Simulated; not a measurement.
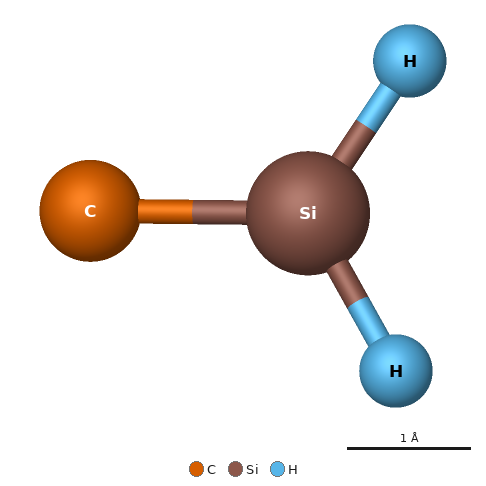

(Drawn from a calculation with the program.)

Every bond is drawn as one stick, whatever its order.

> Give the formula.

CH₂Si, 4 atoms: 1 carbon, 2 hydrogen and 1 silicon.

> Count the bonded pairs by element.

2 Si–H, 1 C–Si. Sticks follow a distance rule.

Time and hardware: the run behind this (4 atoms in its input) took 1.8 s of wall time on 2 threads of Arm Neoverse V2. The host was shared, so the time is rough. The program was a development build.
